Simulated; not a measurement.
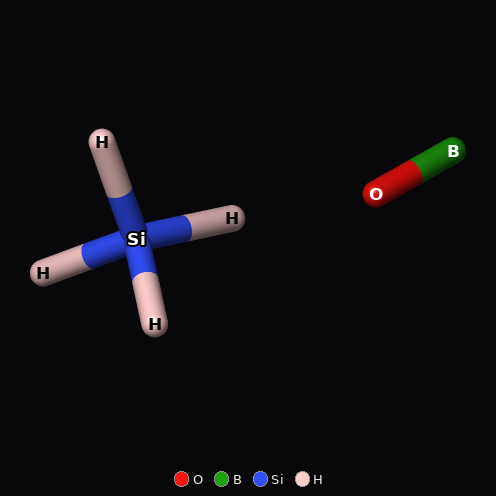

Charge −1, singlet. Computed geometry: PBE0-D4/def2-TZVPD optimisation. No frequency run is at hand to confirm it as a minimum. Level of theory: RKS PBE0-D4/def2-TZVPPD.

Predict the main results.

The species is BH₄OSi⁻.
- HOMO energy (Kohn–Sham orbital): −0.56 eV
- dispersion correction: −8.0 kJ/mol

The PBE0-D4/def2-TZVPPD run behind this (7 atoms in its input) took 1.6 s of wall time on 2 threads of Intel Xeon Platinum 8375C. The host was shared, so the time is rough. The program was a development build.
